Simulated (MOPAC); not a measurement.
**Geometry relaxation of SiF$_{5}$ (charge −1) (part 1 of 2)**

System: SiF$_{5}$, charge −1, SMILES F[Si-](F)(F)(F)F.
Method: PM6-D3H4, closed shell, dispersion D3H4 (MOPAC 23.2.5).

The atoms were displaced at random from an optimised geometry.

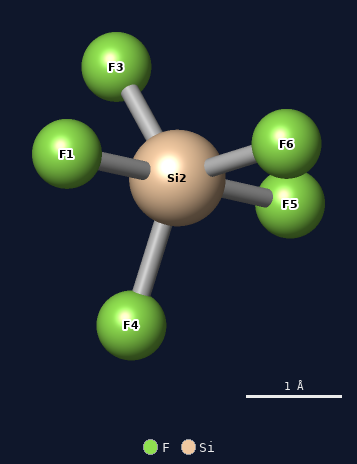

**Figure 1.** The starting structure (ball-and-stick view, seen at a tilt; atoms are numbered from 1 in the order of the input).

Input (calc.mop):
```
PM6-D3H4 GNORM=0.01 CHARGE=-1 DISP EF CYCLES=300 GRADIENTS BONDS AUX(PRECISION=9) THREADS=1
F5Si optimise

F     -0.714635    -1.102889     1.013218
Si    -0.010129    -0.009621     0.002879
F     -1.471586     0.574021    -0.391798
F      0.664916    -1.222525    -0.859081
F      0.716815     1.098330    -1.024488
F      0.808097     0.623896     1.253057
```

Run on 1 thread of Arm Neoverse V1, 24 GiB of memory available, shared host.

Run as:
```bash
mopac calc.mop
```

Log:
```
MOPAC v23.2.5
PM6-D3H4 CALCULATION RESULTS

 *  PM6-D3H4   - CORRECT DISPERSION AND HYDROGEN BOND TERMS USING THE D3H4 METHOD
 *
 *
 *
 *                 CHARGE ON SYSTEM = -1
 *
 *
 *
 *  EF         - USE EF ROUTINE FOR MINIMUM SEARCH
 *  THREADS=1  - MULTI-THREADING NOT USED
 *  CYCLES=    - DO A MAXIMUM OF 300 STEPS
 *  GNORM      - EXIT WHEN GRADIENT NORM DROPS BELOW 0.010
 *  AUX        - OUTPUT AUXILIARY INFORMATION
 *  GRADIENTS  - ALL GRADIENTS TO BE PRINTED
 *  DISP       - PRINT DISPERSION AND HYDROGEN BOND ENERGIES
 *  BONDS      - FINAL BOND-ORDER MATRIX TO BE PRINTED
PM6-D3H4 GNORM=0.01 CHARGE=-1 DISP EF CYCLES=300 GRADIENTS BONDS AUX(PRECISION=9) THREADS=1
 F5Si optimise

   ATOM   CHEMICAL          X               Y               Z
  NUMBER   SYMBOL      (ANGSTROMS)     (ANGSTROMS)     (ANGSTROMS)

     1       F         -0.71463500  *  -1.10288900  *   1.01321800  *
     2      Si         -0.01012900  *  -0.00962100  *   0.00287900  *
     3       F         -1.47158600  *   0.57402100  *  -0.39179800  *
     4       F          0.66491600  *  -1.22252500  *  -0.85908100  *
     5       F          0.71681500  *   1.09833000  *  -1.02448800  *
     6       F          0.80809700  *   0.62389600  *   1.25305700  *

          CARTESIAN COORDINATES

    NO.       ATOM           X           Y           Z

     1         F         -0.7146     -1.1029      1.0132
     2        Si         -0.0101     -0.0096      0.0029
     3         F         -1.4716      0.5740     -0.3918
     4         F          0.6649     -1.2225     -0.8591
     5         F          0.7168      1.0983     -1.0245
     6         F          0.8081      0.6239      1.2531

           Empirical Formula: F5 Si  =     6 atoms

      MOLECULAR POINT GROUP   :   C2v

      RHF CALCULATION, NO. OF DOUBLY OCCUPIED LEVELS = 20

          Geometry optimization using EF

          DIAGONAL MATRIX USED AS START HESSIAN
```

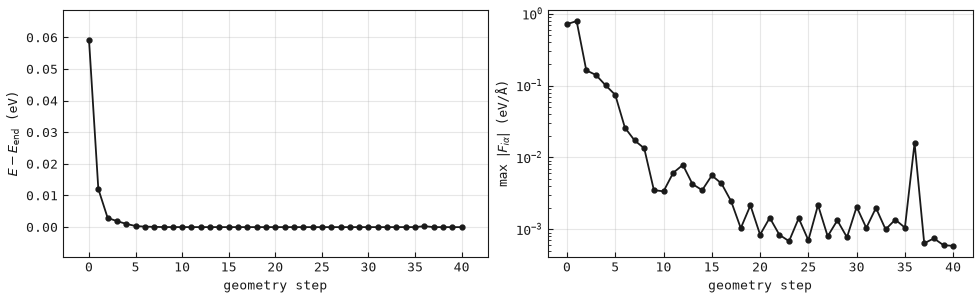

**Figure 2.** Progress of the relaxation, step by step (steps are counted from 0).

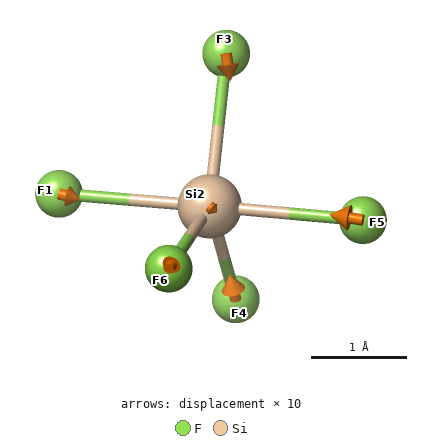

**Figure 3.** The starting structure with the displacements as orange arrows, magnified 10 times (ball-and-stick view, seen at a tilt). The two geometries are laid on each other by the best rigid fit. F5 moves most after the best rigid fit: 0.037 Å. Largest moves by element: F 0.037 Å, Si 0.010 Å. Among the contacts that change: Si2–F5 1.677 → 1.632 Å, Si2–F4 1.634 → 1.600 Å, Si2–F3 1.622 → 1.600 Å, F1–Si2 1.647 → 1.632 Å. After 40 geometry steps the energy has fallen by 0.059 eV. The largest force component goes from 0.72 to 0.00059 eV/Å. (Atoms are counted from 1 in the order of the input.)

```
 CYCLE:     1 TIME:   0.008 TIME LEFT:  2.00D  GRAD.:    43.265 HEAT: -515.4761
 CYCLE:     2 TIME:   0.008 TIME LEFT:  2.00D  GRAD.:    24.670 HEAT: -516.5640
 CYCLE:     3 TIME:   0.000 TIME LEFT:  2.00D  GRAD.:     6.521 HEAT: -516.7751
 CYCLE:     4 TIME:   0.008 TIME LEFT:  2.00D  GRAD.:     4.942 HEAT: -516.7989
 CYCLE:     5 TIME:   0.000 TIME LEFT:  2.00D  GRAD.:     4.402 HEAT: -516.8189
 CYCLE:     6 TIME:   0.000 TIME LEFT:  2.00D  GRAD.:     2.892 HEAT: -516.8345
 CYCLE:     7 TIME:   0.008 TIME LEFT:  2.00D  GRAD.:     0.961 HEAT: -516.8391
 CYCLE:     8 TIME:   0.000 TIME LEFT:  2.00D  GRAD.:     0.753 HEAT: -516.8407
 CYCLE:     9 TIME:   0.000 TIME LEFT:  2.00D  GRAD.:     0.421 HEAT: -516.8421
 CYCLE:    10 TIME:   0.000 TIME LEFT:  2.00D  GRAD.:     0.156 HEAT: -516.8422
 CYCLE:    11 TIME:   0.008 TIME LEFT:  2.00D  GRAD.:     0.132 HEAT: -516.8422
 CYCLE:    12 TIME:   0.000 TIME LEFT:  2.00D  GRAD.:     0.204 HEAT: -516.8423
 CYCLE:    13 TIME:   0.000 TIME LEFT:  2.00D  GRAD.:     0.263 HEAT: -516.8423
 CYCLE:    14 TIME:   0.000 TIME LEFT:  2.00D  GRAD.:     0.203 HEAT: -516.8424
 CYCLE:    15 TIME:   0.008 TIME LEFT:  2.00D  GRAD.:     0.136 HEAT: -516.8424
 CYCLE:    16 TIME:   0.000 TIME LEFT:  2.00D  GRAD.:     0.179 HEAT: -516.8424
 CYCLE:    17 TIME:   0.000 TIME LEFT:  2.00D  GRAD.:     0.137 HEAT: -516.8425
 CYCLE:    18 TIME:   0.000 TIME LEFT:  2.00D  GRAD.:     0.088 HEAT: -516.8425
 CYCLE:    19 TIME:   0.008 TIME LEFT:  2.00D  GRAD.:     0.041 HEAT: -516.8425
 CYCLE:    20 TIME:   0.000 TIME LEFT:  2.00D  GRAD.:     0.079 HEAT: -516.8425
 CYCLE:    21 TIME:   0.000 TIME LEFT:  2.00D  GRAD.:     0.042 HEAT: -516.8425
 CYCLE:    22 TIME:   0.000 TIME LEFT:  2.00D  GRAD.:     0.056 HEAT: -516.8425
 CYCLE:    23 TIME:   0.000 TIME LEFT:  2.00D  GRAD.:     0.039 HEAT: -516.8425
 CYCLE:    24 TIME:   0.008 TIME LEFT:  2.00D  GRAD.:     0.032 HEAT: -516.8425
 CYCLE:    25 TIME:   0.000 TIME LEFT:  2.00D  GRAD.:     0.063 HEAT: -516.8425
 CYCLE:    26 TIME:   0.000 TIME LEFT:  2.00D  GRAD.:     0.033 HEAT: -516.8425
 CYCLE:    27 TIME:   0.008 TIME LEFT:  2.00D  GRAD.:     0.081 HEAT: -516.8424
 CYCLE:    28 TIME:   0.000 TIME LEFT:  2.00D  GRAD.:     0.032 HEAT: -516.8425
 CYCLE:    29 TIME:   0.000 TIME LEFT:  2.00D  GRAD.:     0.064 HEAT: -516.8425
 CYCLE:    30 TIME:   0.000 TIME LEFT:  2.00D  GRAD.:     0.034 HEAT: -516.8425
 CYCLE:    31 TIME:   0.000 TIME LEFT:  2.00D  GRAD.:     0.087 HEAT: -516.8424
 CYCLE:    32 TIME:   0.008 TIME LEFT:  2.00D  GRAD.:     0.038 HEAT: -516.8425
 CYCLE:    33 TIME:   0.000 TIME LEFT:  2.00D  GRAD.:     0.099 HEAT: -516.8424
 CYCLE:    34 TIME:   0.000 TIME LEFT:  2.00D  GRAD.:     0.041 HEAT: -516.8425
 CYCLE:    35 TIME:   0.000 TIME LEFT:  2.00D  GRAD.:     0.051 HEAT: -516.8424
 CYCLE:    36 TIME:   0.008 TIME LEFT:  2.00D  GRAD.:     0.038 HEAT: -516.8425
 CYCLE:    37 TIME:   0.000 TIME LEFT:  2.00D  GRAD.:     0.701 HEAT: -516.8358
 CYCLE:    38 TIME:   0.000 TIME LEFT:  2.00D  GRAD.:     0.030 HEAT: -516.8425
 CYCLE:    39 TIME:   0.000 TIME LEFT:  2.00D  GRAD.:     0.032 HEAT: -516.8425
 CYCLE:    40 TIME:   0.008 TIME LEFT:  2.00D  GRAD.:     0.028 HEAT: -516.8425
 CYCLE:    41 TIME:   0.000 TIME LEFT:  2.00D  GRAD.:     0.027 HEAT: -516.8425

 HEAT OF FORMATION IS ESSENTIALLY STATIONARY

 -------------------------------------------------------------------------------
 PM6-D3H4 GNORM=0.01 CHARGE=-1 DISP EF CYCLES=300 GRADIENTS BONDS AUX(PRECISION=9) THREADS=1
 F5Si optimise

     GEOMETRY OPTIMISED USING EIGENVECTOR FOLLOWING (EF).
     SCF FIELD WAS ACHIEVED

                              PM6-D3H4 CALCULATION

          FINAL HEAT OF FORMATION =       -516.84250 KCAL/MOL =   -2162.46900 KJ/MOL

          TOTAL ENERGY            =     -56277.32774 KCAL/MOL = ELECTRONIC ENERGY + CORE-CORE REPULSION
          ENERGY OF ATOMS         =      55760.68513 KCAL/MOL
                              SUM =       -516.64261 KCAL/MOL
          DISPERSION ENERGY       =         -0.19988 KCAL/MOL
                              SUM =       -516.84250 KCAL/MOL = FINAL HEAT OF FORMATION

          TOTAL ENERGY            =      -2440.41591 EV
          ELECTRONIC ENERGY       =      -5828.11030 EV
          CORE-CORE REPULSION     =       3387.69439 EV
          COSMO AREA              =        104.89 SQUARE ANGSTROMS
          COSMO VOLUME            =         92.23 CUBIC ANGSTROMS

          GRADIENT NORM           =          0.02742          =       0.01119 PER ATOM
          IONIZATION POTENTIAL    =          8.182943 EV
          HOMO LUMO ENERGIES (EV) =         -8.183  5.958
          NO. OF FILLED LEVELS    =         20
          MOLECULAR WEIGHT        =        123.0775         POINT GROUP:  D3h

          MOLECULAR DIMENSIONS (Angstroms)

            Atom       Atom       Distance
            F     5    F     1     3.26346
            F     6    F     4     2.77211
            F     3    F     4     2.40043

          SCF CALCULATIONS        =         46

          WALL-CLOCK TIME         =      0.094 SECONDS
          COMPUTATION TIME        =      0.096 SECONDS

       FINAL  POINT  AND  DERIVATIVES

   PARAMETER     ATOM    TYPE            VALUE        GRADIENT
      1          1  F    CARTESIAN X    -0.701244     -0.005861  KCAL/ANGSTROM
      2          1  F    CARTESIAN Y    -1.089958     -0.008835  KCAL/ANGSTROM
      3          1  F    CARTESIAN Z     0.998570     -0.013545  KCAL/ANGSTROM
      4          2 Si    CARTESIAN X    -0.001390      0.001007  KCAL/ANGSTROM
      5          2 Si    CARTESIAN Y    -0.006557      0.001225  KCAL/ANGSTROM
      6          2 Si    CARTESIAN Z    -0.000936      0.001056  KCAL/ANGSTROM
      7          3  F    CARTESIAN X    -1.444355      0.002014  KCAL/ANGSTROM
      8          3  F    CARTESIAN Y     0.563463      0.003597  KCAL/ANGSTROM
      9          3  F    CARTESIAN Z    -0.393431     -0.002327  KCAL/ANGSTROM
     10          4  F    CARTESIAN X     0.643088      0.006303  KCAL/ANGSTROM
     11          4  F    CARTESIAN Y    -1.202760      0.006415  KCAL/ANGSTROM
     12          4  F    CARTESIAN Z    -0.846416     -0.003649  KCAL/ANGSTROM
     13          5  F    CARTESIAN X     0.698671      0.004364  KCAL/ANGSTROM
     14          5  F    CARTESIAN Y     1.076939      0.005201  KCAL/ANGSTROM
     15          5  F    CARTESIAN Z    -1.000167      0.009418  KCAL/ANGSTROM
     16          6  F    CARTESIAN X     0.796821     -0.007827  KCAL/ANGSTROM
     17          6  F    CARTESIAN Y     0.619423     -0.007603  KCAL/ANGSTROM
     18          6  F    CARTESIAN Z     1.236991      0.009048  KCAL/ANGSTROM

   ATOM   CHEMICAL          X               Y               Z
  NUMBER   SYMBOL      (ANGSTROMS)     (ANGSTROMS)     (ANGSTROMS)

     1       F         -0.70124381  *  -1.08995816  *   0.99856965  *
     2      Si         -0.00138994  *  -0.00655661  *  -0.00093579  *
     3       F         -1.44435468  *   0.56346349  *  -0.39343070  *
     4       F          0.64308823  *  -1.20276029  *  -0.84641614  *
     5       F          0.69867068  *   1.07693927  *  -1.00016734  *
     6       F          0.79682112  *   0.61942283  *   1.23699076  *

                             CARTESIAN COORDINATES

   1    F       -0.701243811    -1.089958163     0.998569651
   2   Si       -0.001389940    -0.006556613    -0.000935786
   3    F       -1.444354680     0.563463491    -0.393430698
   4    F        0.643088234    -1.202760289    -0.846416140
   5    F        0.698670685     1.076939272    -1.000167338
   6    F        0.796821123     0.619422833     1.236990760

           Empirical Formula: F5 Si  =     6 atoms

      MOLECULAR POINT GROUP   :   D3h

                  EIGENVALUES
 -35.59237 -35.59131 -34.95445 -34.69307 -34.07412 -13.10961 -11.08200 -11.08173
 -11.01393 -11.01310 -10.98802 -10.62400 -10.56131 -10.56089  -9.62680  -9.31939
  -9.31916  -8.90245  -8.90193  -8.18294   5.95779   6.25243   6.25250   6.42405
   6.42412   8.95358   9.21082   9.21648   9.21662

              NET ATOMIC CHARGES AND DIPOLE CONTRIBUTIONS

  ATOM NO.   TYPE          CHARGE      No. of ELECS.   s-Pop       p-Pop       d-Pop
    1          F          -0.360380        7.3604     1.93798     5.42240
    2         Si           0.583385        3.4166     0.78851     0.99057     1.63753
    3          F          -0.287512        7.2875     1.93451     5.35301
    4          F          -0.287512        7.2875     1.93451     5.35301
    5          F          -0.360360        7.3604     1.93798     5.42238
    6          F          -0.287620        7.2876     1.93452     5.35310
 DIPOLE           X         Y         Z       TOTAL
 POINT-CHG.    -0.000    -0.000    -0.001     0.001
 HYBRID         0.000     0.000    -0.000     0.000
 SUM           -0.000    -0.000    -0.001     0.001

          ATOMIC ORBITAL ELECTRON POPULATIONS

     Atom    s        px        py        pz      x^2-y^2     xz        z^2       yz        xy
    1  F   1.93798   1.84848   1.77795   1.79597
    2 Si   0.78851   0.32342   0.33506   0.33210   0.29003   0.34156   0.26787   0.39376   0.34431
    3  F   1.93451   1.63084   1.85139   1.87078
    4  F   1.93451   1.83452   1.71625   1.80224
    5  F   1.93798   1.84845   1.77792   1.79601
    6  F   1.93452   1.80746   1.84325   1.70238

          BONDING CONTRIBUTION OF EACH M.O.

  0.3085  0.3085  0.2613  0.2987  0.2448  1.2637  0.5722  0.5721  0.6256  0.6256
  0.5425  1.2050  0.9167  0.9164  0.2378  0.2125  0.2124  0.4472  0.4475  0.6956
 -2.1467 -0.8583 -0.8583 -0.8898 -0.8897 -1.1898 -1.4887 -1.2967 -1.2966

            (VALENCIES)   BOND ORDERS

     1  F     (1.074)     2 Si 0.987     5  F 0.035     6  F 0.017     3  F 0.017     4  F 0.017

     2 Si     (5.270)     3  F 1.099     4  F 1.099     6  F 1.099     5  F 0.987     1  F 0.987

     3  F     (1.165)     2 Si 1.099     1  F 0.017     5  F 0.017     6  F 0.016     4  F 0.016

     4  F     (1.165)     2 Si 1.099     1  F 0.017     5  F 0.017     6  F 0.016     3  F 0.016

     5  F     (1.074)     2 Si 0.987     1  F 0.035     4  F 0.017     6  F 0.017     3  F 0.017

     6  F     (1.165)     2 Si 1.099     1  F 0.017     5  F 0.017     4  F 0.016     3  F 0.016

 *                    *
 * JOB ENDED NORMALLY *
 *                    *

 TOTAL JOB TIME:             0.10 SECONDS

 == MOPAC DONE ==
```

Trajectory as extended XYZ (Å, eV, eV/Å), 41 frames, from step=0 to step=40:
```
6
Properties=species:S:1:pos:R:3:forces:R:3 step=0 energy=-22.35316
F    -0.7146   -1.1029    1.0132    0.2174   0.3248  -0.3242
Si   -0.0101   -0.0096    0.0029    0.4705   0.2051  -0.4471
F    -1.4716    0.5740   -0.3918    0.5644  -0.2201   0.1388
F     0.6649   -1.2225   -0.8591   -0.4062   0.6407   0.4602
F     0.7168    1.0983   -1.0245   -0.4958  -0.7160   0.6667
F     0.8081    0.6239    1.2531   -0.3504  -0.2344  -0.4944
6
Properties=species:S:1:pos:R:3:forces:R:3 step=1 energy=-22.40034
F    -0.7099   -1.0928    0.9996    0.1782   0.2578  -0.2515
Si   -0.0018   -0.0035   -0.0193   -0.3426  -0.2020   0.7911
F    -1.4618    0.5664   -0.3809    0.1950  -0.0672  -0.0598
F     0.6566   -1.2031   -0.8351    0.0031  -0.1037  -0.1383
F     0.7063    1.0757   -0.9917    0.0637   0.1922  -0.2348
F     0.8022    0.6172    1.2260   -0.0975  -0.0771  -0.1068
6
Properties=species:S:1:pos:R:3:forces:R:3 step=2 energy=-22.40949
F    -0.7073   -1.0876    0.9925   -0.0080  -0.0336   0.0344
Si   -0.0046   -0.0061   -0.0044   -0.0989  -0.0117  -0.0838
F    -1.4584    0.5647   -0.3823    0.1392  -0.0229  -0.0218
F     0.6560   -1.2029   -0.8368   -0.0353  -0.0012  -0.0294
F     0.7061    1.0769   -0.9949   -0.0472   0.0176  -0.0623
F     0.8005    0.6155    1.2213    0.0502   0.0518   0.1630
6
Properties=species:S:1:pos:R:3:forces:R:3 step=3 energy=-22.41052
F    -0.7068   -1.0875    0.9934   -0.0112  -0.0397   0.0330
Si   -0.0070   -0.0070   -0.0056    0.1405   0.0706   0.0387
F    -1.4554    0.5640   -0.3829    0.0431   0.0047  -0.0498
F     0.6552   -1.2032   -0.8386   -0.0544   0.0116  -0.0246
F     0.7055    1.0778   -0.9985   -0.0739  -0.0360   0.0020
F     0.8013    0.6166    1.2277   -0.0441  -0.0112   0.0007
6
Properties=species:S:1:pos:R:3:forces:R:3 step=4 energy=-22.41139
F    -0.7067   -1.0892    0.9971    0.0291   0.0269  -0.0321
Si   -0.0053   -0.0045   -0.0032    0.0870  -0.1009   0.0199
F    -1.4525    0.5636   -0.3873    0.0348   0.0093  -0.0235
F     0.6531   -1.2023   -0.8429   -0.0751   0.0632   0.0338
F     0.7029    1.0761   -1.0003   -0.0437  -0.0047  -0.0047
F     0.8010    0.6164    1.2317   -0.0320   0.0062   0.0066
6
Properties=species:S:1:pos:R:3:forces:R:3 step=5 energy=-22.41206
F    -0.7058   -1.0897    0.9982    0.0198   0.0193  -0.0250
Si   -0.0015   -0.0063   -0.0005   -0.0624   0.0322   0.0241
F    -1.4486    0.5639   -0.3918    0.0742  -0.0192   0.0100
F     0.6486   -1.1980   -0.8446   -0.0012  -0.0440  -0.0128
F     0.6987    1.0741   -1.0034   -0.0199   0.0093   0.0100
F     0.8002    0.6166    1.2366   -0.0105   0.0024  -0.0063
6
Properties=species:S:1:pos:R:3:forces:R:3 step=6 energy=-22.41227
F    -0.7050   -1.0891    0.9971    0.0046  -0.0059   0.0011
Si   -0.0017   -0.0056    0.0004    0.0020  -0.0122  -0.0004
F    -1.4458    0.5630   -0.3923    0.0083   0.0073   0.0014
F     0.6473   -1.1987   -0.8453   -0.0070  -0.0231   0.0030
F     0.6971    1.0736   -1.0032    0.0000   0.0259  -0.0027
F     0.7998    0.6171    1.2376   -0.0079   0.0079  -0.0023
6
Properties=species:S:1:pos:R:3:forces:R:3 step=7 energy=-22.41233
F    -0.7049   -1.0893    0.9970    0.0035  -0.0049   0.0027
Si   -0.0017   -0.0060    0.0002    0.0172  -0.0077  -0.0108
F    -1.4453    0.5633   -0.3922    0.0007   0.0076  -0.0002
F     0.6470   -1.2000   -0.8451   -0.0089  -0.0111   0.0054
F     0.6969    1.0749   -1.0029   -0.0047   0.0105   0.0055
F     0.7995    0.6174    1.2373   -0.0078   0.0055  -0.0026
6
Properties=species:S:1:pos:R:3:forces:R:3 step=8 energy=-22.41240
F    -0.7043   -1.0898    0.9969    0.0031  -0.0007   0.0028
Si   -0.0011   -0.0067   -0.0005    0.0134   0.0019  -0.0042
F    -1.4442    0.5640   -0.3922   -0.0044   0.0023  -0.0025
F     0.6461   -1.2025   -0.8445   -0.0051   0.0004   0.0009
F     0.6963    1.0771   -1.0018   -0.0026  -0.0036   0.0042
F     0.7988    0.6183    1.2366   -0.0043  -0.0005  -0.0011
```
